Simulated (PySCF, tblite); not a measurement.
# C₂H₇NO, a complex of two parts: infrared bands, NMR shifts and interaction energy

Wanted: the infrared bands, NMR shifts and interaction energy for `C=O` with `CN`.

Programs: tblite 0.8.0 and PySCF 2.14.0. All values are calculated, for the isolated system unless a continuum is named. Atoms count from 0, parts from 1.

### Step 1. The system as given

11 atoms, charge 0, multiplicity 1; geometry: rigid parts in contact. Parts: 1 = atoms 0–3, `C=O`, charge 0; 2 = atoms 4–10, `CN`, charge 0.

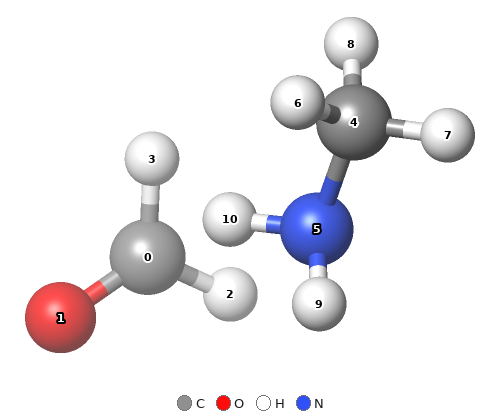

The starting geometry (carbon grey, oxygen red, hydrogen white, nitrogen blue), atoms numbered.

### Step 2. Search for minima with GFN2-xTB

The job: settings as JSON, then the geometry in Å.

```
{"job": {"kind": "dock", "xc": "GFN2-xTB", "basis": "xTB"}, "charge": 0, "multiplicity": 1, "parts": [{"atoms": "0-3", "charge": 0, "multiplicity": 1}, {"atoms": "4-10", "charge": 0, "multiplicity": 1}]}
C      0.000537    -0.000204    -0.000087
O      1.168636    -0.213509     0.105672
H     -0.752586    -0.805176    -0.040371
H     -0.416587     1.018889    -0.065213
C     -1.431491     1.541794    -3.590590
N     -0.851266     0.395758    -2.912504
H     -0.697615     2.204837    -4.071231
H     -2.120367     1.181858    -4.353959
H     -1.996735     2.124003    -2.863707
H     -0.323428    -0.170307    -3.568866
H     -0.209081     0.704812    -2.190018
```

Level: GFN2-xTB search for minima from random contacts, gas phase.

Launch:

```sh
$ OMP_NUM_THREADS=1 python cluster_run.py task.json out
```

One launch serves the whole session: the jobs run in the order shown.

Standard output:

```text
step      E/eV     max force
  0    -401.75336    0.200
  1    -401.75382    0.252
  2    -401.75468    0.120
  3    -401.75642    0.180
  4    -401.75853    0.301
  5    -401.76099    0.269
  6    -401.76387    0.189
  7    -401.76791    0.197
  8    -401.77260    0.362
  9    -401.77597    0.307
 10    -401.77796    0.145
 11    -401.77922    0.139
 12    -401.78057    0.191
 13    -401.78206    0.186
 14    -401.78299    0.088
 15    -401.78350    0.064
 16    -401.78392    0.092
 17    -401.78428    0.095
 18    -401.78452    0.053
 19    -401.78469    0.041
 20    -401.78487    0.053
 21    -401.78515    0.090
 22    -401.78553    0.100
 23    -401.78604    0.088
 24    -401.78676    0.082
 25    -401.78798    0.163
 26    -401.78943    0.211
 27    -401.79081    0.130
 28    -401.79161    0.080
 29    -401.79207    0.091
 30    -401.79255    0.069
 31    -401.79307    0.086
 32    -401.79349    0.059
 33    -401.79384    0.073
 34    -401.79422    0.069
 35    -401.79465    0.094
 36    -401.79533    0.065
 37    -401.79596    0.105
 38    -401.79695    0.075
 39    -401.79735    0.065
 40    -401.79784    0.051
 41    -401.79801    0.121
 42    -401.79859    0.082
 43    -401.79902    0.051
 44    -401.79881    0.223
 45    -401.79991    0.062
 46    -401.80031    0.039
 47    -401.79713    0.354
 48    -401.80074    0.035
 49    -401.80099    0.031
 50    -401.79958    0.257
 51    -401.80139    0.031
 52    -401.80160    0.029
 53    -401.80132    0.171
 54    -401.80200    0.028
 55    -401.80217    0.028
 56    -401.80233    0.141
 57    -401.80280    0.033
 58    -401.80308    0.034
 59    -401.80365    0.186
 60    -401.80460    0.059
 61    -401.80526    0.053
 62    -401.79927    0.523
 63    -401.80609    0.060
 64    -401.80672    0.054
 65    -401.80408    0.479
 66    -401.80828    0.051
 67    -401.80931    0.041
 68    -401.80605    0.545
 69    -401.81093    0.043
 70    -401.81186    0.038
 71    -401.80946    0.494
 72    -401.81343    0.037
 73    -401.81405    0.048
 74    -401.81473    0.123
 75    -401.81506    0.047
 76    -401.81526    0.032
 77    -401.81549    0.049
 78    -401.81563    0.070
 79    -401.81580    0.043
 80    -401.81593    0.046
 81    -401.81611    0.040
 82    -401.81644    0.058
 83    -401.81710    0.116
 84    -401.81807    0.162
 85    -401.81917    0.189
 86    -401.82012    0.114
 87    -401.82073    0.042
 88    -401.82108    0.058
 89    -401.82134    0.034
 90    -401.82148    0.049
 91    -401.82162    0.060
 92    -401.82183    0.086
 93    -401.82224    0.087
 94    -401.82279    0.102
 95    -401.82337    0.054
 96    -401.82380    0.038
 97    -401.82408    0.052
 98    -401.82430    0.060
 99    -401.82465    0.075
100    -401.82515    0.112
101    -401.82567    0.134
102    -401.82635    0.131
103    -401.82720    0.100
104    -401.82786    0.110
105    -401.82906    0.086
106    -401.83039    0.067
107    -401.83085    0.059
108    -401.83106    0.056
109    -401.83126    0.031
110    -401.83144    0.021
111    -401.83149    0.028
112    -401.83152    0.020
113    -401.83155    0.021
114    -401.83157    0.015

distinct minima (kcal/mol above the one taken): 0.00 -4.12 -3.86 0.17
by PBE0-D3(BJ)/def2-SVP single points: 0.00 1.69 2.85 3.39
binding energy -2.640 kcal/mol
```

Step by step:

| step | energy from step 0 (eV) | largest force (eV/Å) |
| --- | --- | --- |
| 0 | 0.0000 | 0.2000 |
| 4 | -0.0052 | 0.3012 |
| 8 | -0.0192 | 0.3612 |
| 12 | -0.0272 | 0.1915 |
| 16 | -0.0306 | 0.0918 |
| 20 | -0.0315 | 0.0523 |
| 24 | -0.0334 | 0.0819 |
| 28 | -0.0383 | 0.0801 |
| 32 | -0.0401 | 0.0586 |
| 36 | -0.0420 | 0.0650 |
| 40 | -0.0445 | 0.0511 |
| 44 | -0.0455 | 0.2227 |
| 48 | -0.0474 | 0.0346 |
| 52 | -0.0482 | 0.0290 |
| 56 | -0.0490 | 0.1414 |
| 60 | -0.0512 | 0.0592 |
| 64 | -0.0534 | 0.0543 |
| 68 | -0.0527 | 0.5460 |
| 72 | -0.0601 | 0.0371 |
| 76 | -0.0619 | 0.0313 |
| 80 | -0.0626 | 0.0463 |
| 84 | -0.0647 | 0.1627 |
| 88 | -0.0677 | 0.0580 |
| 92 | -0.0685 | 0.0859 |
| 96 | -0.0704 | 0.0390 |
| 100 | -0.0718 | 0.1125 |
| 104 | -0.0745 | 0.1106 |
| 108 | -0.0777 | 0.0553 |
| 112 | -0.0782 | 0.0199 |
| 114 | -0.0782 | 0.0149 |

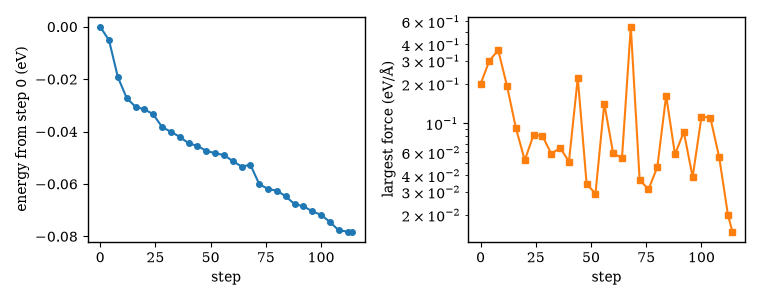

Energy and force, step by step.

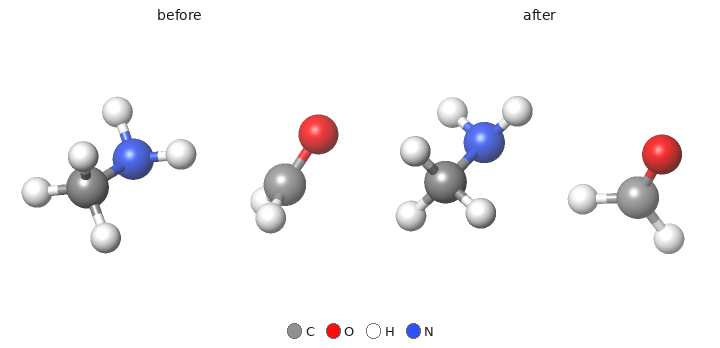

The geometry before (left) and after (right).

Distances of close pairs at the start and the end, largest changes first:

| bond | before (Å) | after (Å) | change (Å) |
| --- | --- | --- | --- |
| C0–O1 | 1.192 | 1.196 | +0.004 |
| C4–N5 | 1.453 | 1.454 | +0.002 |
| C0–H3 | 1.103 | 1.105 | +0.002 |
| C0–H2 | 1.103 | 1.102 | -0.002 |
| C4–H6 | 1.100 | 1.099 | -0.001 |
| N5–H10 | 1.015 | 1.016 | +0.001 |
| C4–H7 | 1.089 | 1.090 | +0.001 |
| N5–H9 | 1.015 | 1.015 | +0.001 |

Contacts between the parts in the structure taken on (a selection, picked against the atoms' radii; other short pairs can be missing):

| atoms | distance (Å) | kind (by distance and angle) | angle (°) |
| --- | --- | --- | --- |
| H2···N5 | 2.33 | weak hydrogen bond | 137 |

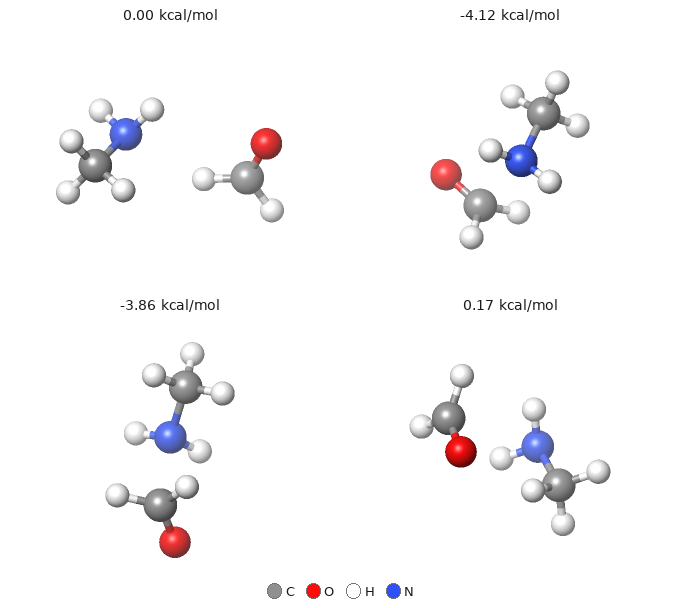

The minima found from 4 starts, with xTB energies counted from the one taken on, which the DFT single points put lowest.

### Step 3. Harmonic vibrations: GFN2-xTB

The job: settings as JSON, then the geometry in Å.

```
{"job": {"kind": "ir", "xc": "GFN2-xTB", "basis": "xTB"}, "charge": 0, "multiplicity": 1, "parts": [{"atoms": "0-3", "charge": 0, "multiplicity": 1}, {"atoms": "4-10", "charge": 0, "multiplicity": 1}]}
C     -0.202126     0.184577     0.130124
O      0.934263     0.549928     0.061207
H     -0.816532    -0.013241    -0.762459
H     -0.707167     0.023799     1.099627
C     -1.335806     1.475222    -3.514956
N     -0.625572     0.288244    -3.065405
H     -0.909235     1.945209    -4.411564
H     -2.369471     1.203067    -3.728556
H     -1.330738     2.208976    -2.709196
H     -0.605056    -0.407533    -3.804589
H      0.337456     0.524507    -2.845108
```

Level: GFN2-xTB harmonic vibrations, gas phase.

Standard output:

```text
mode    cm-1     km/mol
  1     -30.4     24.62
  2      23.8      1.14
  3      58.1     16.10
  4     101.7     12.53
  5     161.8      8.24
  6     174.7      5.53
  7     386.6     43.00
  8     938.9    135.53
  9     954.2     13.47
 10    1096.4      4.39
 11    1102.1     11.27
 12    1172.0     48.46
 13    1218.8     14.64
 14    1293.7      1.00
 15    1419.6      2.08
 16    1478.7      3.93
 17    1496.4      5.93
 18    1501.9      1.05
 19    1570.1     29.79
 20    1789.3    143.36
 21    2791.2    106.13
 22    2845.1     31.30
 23    2883.4     96.16
 24    3008.4     37.81
 25    3011.9     32.80
 26    3378.2      7.88
 27    3407.6      8.64
```

The strongest bands and the atoms that carry them:

| cm⁻¹ | km/mol | atoms |
| --- | --- | --- |
| 387 | 43.0 | H10 36 %, H9 35 % |
| 939 | 135.5 | H9 36 %, H10 20 %, H6 14 %, H8 12 % |
| 1172 | 48.5 | H6 24 %, C4 16 %, N5 14 %, H7 12 % |
| 1789 | 143.4 | C0 56 %, O1 42 % |
| 2791 | 106.1 | H3 88 % |
| 2883 | 96.2 | H6 92 % |

Strongest bands of the parts alone (cm⁻¹, km/mol): part 1: 1806 (151), 2793 (118), 2839 (71); part 2: 348 (41), 917 (148), 2868 (107).

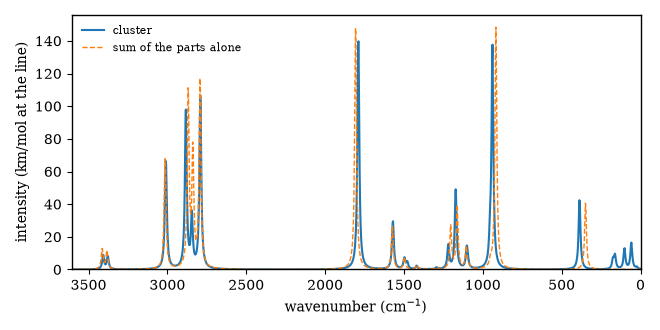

Infrared spectrum, unscaled, lines 14 cm⁻¹ wide, with the parts alone dashed.

On forming the cluster at 298.15 K and 1 atm (harmonic, kcal/mol): zero-point energy +0.84, all enthalpy terms beyond the electronic energy +0.74, −TΔS +8.35. 1 imaginary mode is left out of these sums, so they are rough.

### Step 4. Shielding tensors: PBE0/pcSseg-1

Same as in step 3 but for these lines:

```diff
@@ -1,2 +1,2 @@
-{"job": {"kind": "ir", "xc": "GFN2-xTB", "basis": "xTB"}, "charge": 0, "multiplicity": 1, "parts": [{"atoms": "0-3", "charge": 0, "multiplicity": 1}, {"atoms": "4-10", "charge": 0, "multiplicity": 1}]}
+{"job": {"kind": "nmr", "xc": "PBE0", "basis": "pcSseg-1"}, "charge": 0, "multiplicity": 1, "parts": [{"atoms": "0-3", "charge": 0, "multiplicity": 1}, {"atoms": "4-10", "charge": 0, "multiplicity": 1}]}
 C     -0.202126     0.184577     0.130124
```

Level: GIAO PBE0/pcSseg-1 NMR shielding, non-relativistic, gas phase.

Standard output:

```text
coarse grid: 8664 points
cycle   1  E = -209.9461819123  dE =  2.238e-01  |g| = 7.536e-01  |ddm| = 2.598e+00
cycle   2  E = -209.6161099947  dE =  3.301e-01  |g| = 1.502e+00  |ddm| = 1.544e+00
cycle   3  E = -210.0583735649  dE = -4.423e-01  |g| = 1.209e-01  |ddm| = 1.127e+00
cycle   4  E = -210.0608664585  dE = -2.493e-03  |g| = 6.343e-02  |ddm| = 1.219e-01
cycle   5  E = -210.0616504293  dE = -7.840e-04  |g| = 1.119e-02  |ddm| = 4.615e-02
cycle   6  E = -210.0616737541  dE = -2.332e-05  |g| = 3.897e-03  |ddm| = 8.494e-03
cycle   7  E = -210.0616767393  dE = -2.985e-06  |g| = 9.471e-04  |ddm| = 2.715e-03
final grid: 82224 points
cycle   8  E = -210.0930315186  dE = -4.977e-06  |g| = 1.236e-02  |ddm| = 1.772e-02
cycle   9  E = -210.0929669809  dE =  6.454e-05  |g| = 2.239e-02  |ddm| = 1.904e-02
cycle  10  E = -210.0930600289  dE = -9.305e-05  |g| = 2.339e-03  |ddm| = 1.275e-02
cycle  11  E = -210.0930611761  dE = -1.147e-06  |g| = 1.901e-04  |ddm| = 1.581e-03
cycle  12  E = -210.0930611823  dE = -6.182e-09  |g| = 9.414e-05  |ddm| = 2.020e-04
cycle  13  E = -210.0930611841  dE = -1.789e-09  |g| = 1.904e-05  |ddm| = 6.281e-05
cycle  14  E = -210.0930611842  dE = -7.680e-11  |g| = 4.792e-06  |ddm| = 2.014e-05
converged SCF energy = -210.0930611842

GIAO shielding tensors (ppm)
atom      isotropic    diamagn.    paramagn.     s11        s22        s33       span
  0 C      -22.454     252.491    -274.945   -106.428    -64.095    103.161    209.590
  1 O     -447.266     400.300    -847.566  -1245.307   -513.140    416.648   1661.955
  2 H       20.913      30.977     -10.064     17.814     19.187     25.739      7.925
  3 H       21.355      30.223      -8.869     19.684     21.460     22.920      3.236
  4 C      154.969     239.515     -84.546    134.090    146.459    184.359     50.269
  5 N      245.247     318.125     -72.878    212.441    248.442    274.858     62.417
  6 H       28.884      24.335       4.549     23.840     27.123     35.690     11.850
  7 H       29.186      26.631       2.555     25.176     27.323     35.060      9.885
  8 H       29.213      29.180       0.033     25.350     27.793     34.495      9.145
  9 H       31.469      30.848       0.621     24.234     29.184     40.989     16.755
 10 H       30.818      33.774      -2.956     24.698     27.019     40.735     16.037

== part 1 alone, relaxed ==
coarse grid: 3416 points
cycle   1  E = -114.2412377624  dE =  2.315e-01  |g| = 6.972e-01  |ddm| = 1.619e+00
cycle   2  E = -113.8983270206  dE =  3.429e-01  |g| = 1.494e+00  |ddm| = 1.474e+00
cycle   3  E = -114.3378817160  dE = -4.396e-01  |g| = 3.546e-02  |ddm| = 1.095e+00
cycle   4  E = -114.3380856171  dE = -2.039e-04  |g| = 2.329e-02  |ddm| = 4.561e-02
cycle   5  E = -114.3382045934  dE = -1.190e-04  |g| = 5.265e-03  |ddm| = 1.514e-02
cycle   6  E = -114.3382097554  dE = -5.162e-06  |g| = 1.222e-03  |ddm| = 4.206e-03
final grid: 33160 points
cycle   7  E = -114.3602849033  dE =  6.952e-06  |g| = 1.067e-02  |ddm| = 1.011e-02
cycle   8  E = -114.3602222864  dE =  6.262e-05  |g| = 2.131e-02  |ddm| = 1.500e-02
cycle   9  E = -114.3603053159  dE = -8.303e-05  |g| = 5.609e-04  |ddm| = 1.083e-02
cycle  10  E = -114.3603053852  dE = -6.927e-08  |g| = 8.695e-05  |ddm| = 4.719e-04
cycle  11  E = -114.3603053869  dE = -1.757e-09  |g| = 1.193e-05  |ddm| = 5.923e-05
cycle  12  E = -114.3603053869  dE = -3.342e-11  |g| = 7.519e-07  |ddm| = 1.375e-05
converged SCF energy = -114.3603053869

GIAO shielding tensors (ppm)
atom      isotropic    diamagn.    paramagn.     s11        s22        s33       span
  0 C      -11.847     249.983    -261.830   -101.300    -35.088    100.847    202.147
  1 O     -461.201     397.632    -858.833  -1264.241   -525.247    405.885   1670.125
  2 H       21.660      28.651      -6.991     21.013     21.753     22.212      1.199
  3 H       21.661      28.653      -6.991     21.025     21.750     22.209      1.184

== part 2 alone, relaxed ==
coarse grid: 5248 points
cycle   1  E = -95.6909018447  dE =  2.017e-04  |g| = 3.338e-01  |ddm| = 2.020e+00
cycle   2  E = -95.6825508394  dE =  8.351e-03  |g| = 3.986e-01  |ddm| = 5.441e-01
cycle   3  E = -95.7170398768  dE = -3.449e-02  |g| = 3.008e-02  |ddm| = 2.857e-01
cycle   4  E = -95.7171904867  dE = -1.506e-04  |g| = 1.074e-02  |ddm| = 2.196e-02
cycle   5  E = -95.7172137229  dE = -2.324e-05  |g| = 3.082e-03  |ddm| = 7.947e-03
cycle   6  E = -95.7172158664  dE = -2.144e-06  |g| = 1.757e-04  |ddm| = 1.961e-03
final grid: 49064 points
cycle   7  E = -95.7260793648  dE = -1.115e-05  |g| = 6.197e-03  |ddm| = 1.193e-02
cycle   8  E = -95.7260759348  dE =  3.430e-06  |g| = 7.403e-03  |ddm| = 9.124e-03
cycle   9  E = -95.7260882316  dE = -1.230e-05  |g| = 3.981e-04  |ddm| = 4.997e-03
cycle  10  E = -95.7260882621  dE = -3.046e-08  |g| = 1.219e-04  |ddm| = 2.835e-04
cycle  11  E = -95.7260882651  dE = -3.073e-09  |g| = 1.358e-05  |ddm| = 7.528e-05
cycle  12  E = -95.7260882652  dE = -3.973e-11  |g| = 9.108e-07  |ddm| = 1.257e-05
converged SCF energy = -95.7260882652

GIAO shielding tensors (ppm)
atom      isotropic    diamagn.    paramagn.     s11        s22        s33       span
  0 C      153.654     244.707     -91.053    131.406    145.501    184.054     52.648
  1 N      246.805     313.614     -66.809    210.367    250.380    279.669     69.303
  2 H       28.863      29.593      -0.730     23.730     27.298     35.561     11.831
  3 H       29.076      29.229      -0.153     25.171     27.286     34.771      9.600
  4 H       29.073      29.231      -0.158     25.158     27.287     34.774      9.616
  5 H       31.575      31.213       0.362     24.415     29.307     41.005     16.590
  6 H       31.575      31.214       0.361     24.407     29.315     41.004     16.597
```

It took 26 s on 1 thread of AMD EPYC, shared host; peak memory 0.49 GiB.

Shifts follow as δ = σ(reference) − σ, with reference shieldings (ppm) from runs at the same level and on the same kind of geometry: $^{1}$H TMS 31.72, $^{13}$C TMS 186.9, $^{15}$N NH3 267.7, $^{17}$O H2O 336.1. The references are single molecules in the gas phase, so shifts against H2O, NH3, PH3, H3PO4 or CFCl3 are not on the usual liquid scales and can be off by tens of ppm.

| atoms | environment | σ (ppm) | δ (ppm) |
| --- | --- | --- | --- |
| C0 | carbon bonded to O, 2 H | -22.5 | 209.4 |
| C4 | carbon bonded to N, 3 H | 155.0 | 32.0 |
| H2 | hydrogen on a carbon bonded to O | 20.91 | 10.80 |
| H3 | hydrogen on a carbon bonded to O | 21.35 | 10.36 |
| H6 | hydrogen on a carbon bonded to N | 28.88 | 2.83 |
| H7 | hydrogen on a carbon bonded to N | 29.19 | 2.53 |
| H8 | hydrogen on a carbon bonded to N | 29.21 | 2.50 |
| H10 | hydrogen on a nitrogen bonded to C | 30.82 | 0.90 |
| H9 | hydrogen on a nitrogen bonded to C | 31.47 | 0.25 |
| O1 | oxygen bonded to C | -447.3 | 783.3 |
| N5 | nitrogen bonded to C, 2 H | 245.2 | 22.5 |

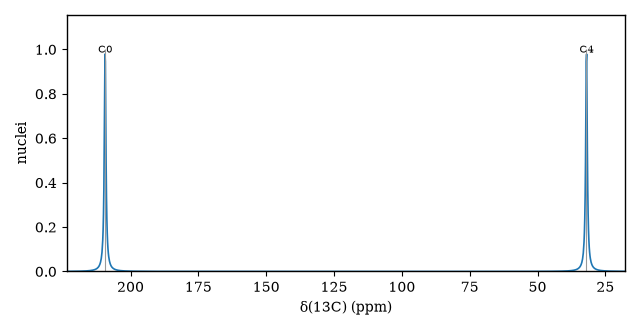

$^{13}$C lines at the computed shifts, without couplings. Lines are broadened to a width of 0.71 ppm (Lorentzian).

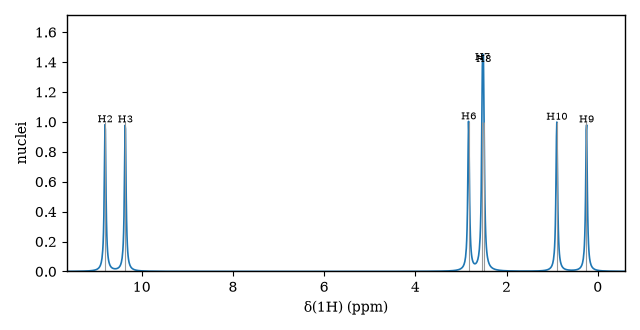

$^{1}$H lines at the computed shifts, without couplings. Lines are broadened to a width of 0.04 ppm (Lorentzian).

Charges from the same density, by scheme (e):

| atoms | Mulliken | IAO | Hirshfeld | ESP fit |
| --- | --- | --- | --- | --- |
| C0 | 0.14 | 0.13 | 0.10 | 0.53 |
| O1 | -0.36 | -0.37 | -0.22 | -0.47 |
| C4 | -0.15 | -0.30 | -0.07 | 0.19 |
| N5 | -0.49 | -0.57 | -0.22 | -0.68 |

Mulliken charges:

| atom | value (e) |
| --- | --- |
| C0 | 0.14 |
| O1 | -0.36 |
| H2 | 0.11 |
| H3 | 0.08 |
| C4 | -0.15 |
| N5 | -0.49 |
| H6 | 0.10 |
| H7 | 0.11 |
| H8 | 0.11 |
| H9 | 0.17 |
| H10 | 0.19 |

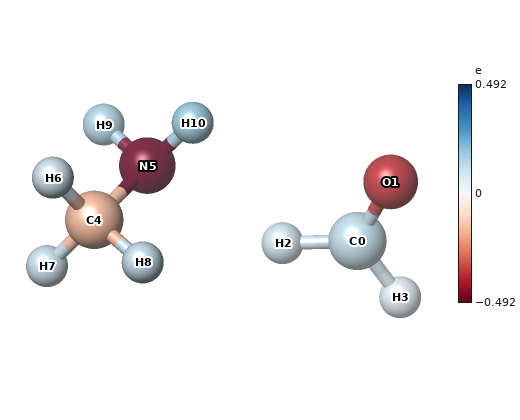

Mulliken charges, as colours on the atoms.

Mayer bond orders: C0–O1 2.02, C4–N5 1.01.

Against the parts alone, each relaxed by itself:

| atom | σ alone (ppm) | σ in the cluster | shift on binding (ppm) |
| --- | --- | --- | --- |
| O1 | -461.20 | -447.27 | -13.93 |
| C0 | -11.85 | -22.45 | +10.61 |
| N5 | 246.81 | 245.25 | +1.56 |
| C4 | 153.65 | 154.97 | -1.32 |
| H7 | 29.08 | 29.19 | -0.11 |
| H10 | 31.57 | 30.82 | +0.76 |
| H2 | 21.66 | 20.91 | +0.75 |
| H3 | 21.66 | 21.35 | +0.31 |
| H8 | 29.07 | 29.21 | -0.14 |

(Part 1 of 3 ends here.)
